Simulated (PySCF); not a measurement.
Consider C₂H₁₄NPSi₄.

```json
{"atom": "C", "x (Å)": "2.4983", "y (Å)": "1.1214", "z (Å)": "-0.0311"}
{"atom": "Si", "x (Å)": "1.1930", "y (Å)": "0.2445", "z (Å)": "1.0600"}
{"atom": "Si", "x (Å)": "0.9815", "y (Å)": "-2.0127", "z (Å)": "0.4865"}
{"atom": "N", "x (Å)": "-0.3220", "y (Å)": "-2.2622", "z (Å)": "-0.6116"}
{"atom": "C", "x (Å)": "-1.7023", "y (Å)": "-1.9139", "z (Å)": "-0.3294"}
{"atom": "Si", "x (Å)": "-2.1805", "y (Å)": "-0.1066", "z (Å)": "-0.7855"}
{"atom": "Si", "x (Å)": "-0.9120", "y (Å)": "1.2542", "z (Å)": "0.6274"}
{"atom": "P", "x (Å)": "-0.8858", "y (Å)": "3.3541", "z (Å)": "-0.1941"}
{"atom": "H", "x (Å)": "2.2815", "y (Å)": "0.9851", "z (Å)": "-1.0879"}
{"atom": "H", "x (Å)": "2.5213", "y (Å)": "2.1914", "z (Å)": "0.1604"}
{"atom": "H", "x (Å)": "3.4990", "y (Å)": "0.7380", "z (Å)": "0.1470"}
{"atom": "H", "x (Å)": "1.6490", "y (Å)": "0.4795", "z (Å)": "2.4487"}
{"atom": "H", "x (Å)": "2.1215", "y (Å)": "-2.5946", "z (Å)": "-0.2271"}
{"atom": "H", "x (Å)": "0.6669", "y (Å)": "-2.8366", "z (Å)": "1.6614"}
{"atom": "H", "x (Å)": "-0.1309", "y (Å)": "-2.2312", "z (Å)": "-1.6006"}
{"atom": "H", "x (Å)": "-2.3506", "y (Å)": "-2.6178", "z (Å)": "-0.8605"}
{"atom": "H", "x (Å)": "-1.8701", "y (Å)": "-2.0851", "z (Å)": "0.7357"}
{"atom": "H", "x (Å)": "-1.8757", "y (Å)": "0.0284", "z (Å)": "-2.2213"}
{"atom": "H", "x (Å)": "-3.6440", "y (Å)": "-0.0410", "z (Å)": "-0.6894"}
{"atom": "H", "x (Å)": "-1.6770", "y (Å)": "1.4614", "z (Å)": "1.8794"}
{"atom": "H", "x (Å)": "0.1231", "y (Å)": "3.7886", "z (Å)": "0.6417"}
{"atom": "H", "x (Å)": "0.0057", "y (Å)": "3.0744", "z (Å)": "-1.2106"}
```

Geometry: GFN2-xTB.

All numbers below come from PySCF 2.14.0, PBE0/pcSseg-1, SCF density, gas phase, non-relativistic.

> What will maps of the electron density and electron localisation function show?

Si–Si (2.34 Å): the density is about 0.65 e/Å³ at the midpoint; the ELF peaks at about 1 between the atoms, as expected for localised, covalent bonding.

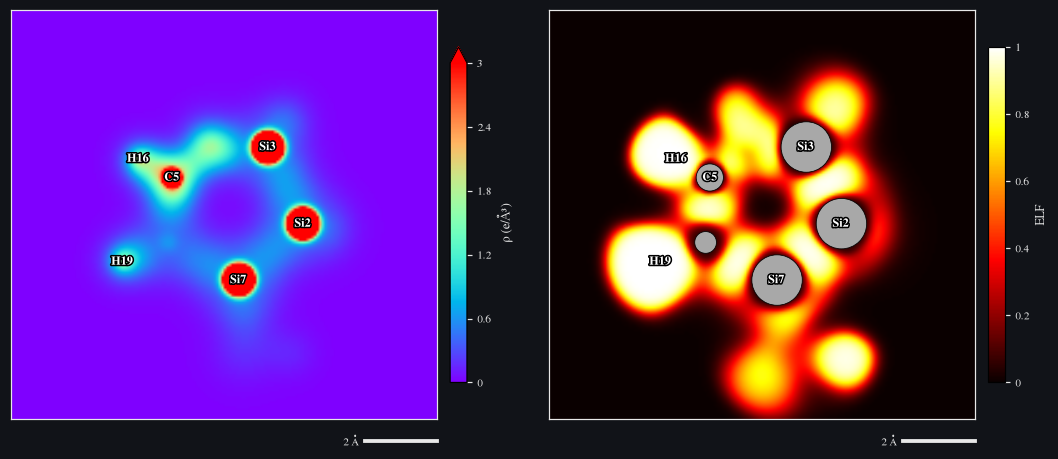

Computed electron density and electron localisation function on the plane of atoms Si3, Si2 and Si7, in this order. Grey discs cover the atomic cores in the ELF map. 

Timing: the PBE0/pcSseg-1 NMR shielding run behind this (22 atoms in its input) took 86 s on one thread of Arm Neoverse V1, with a peak memory of 1.1 GiB. The host was shared with other jobs, which can slow a run.
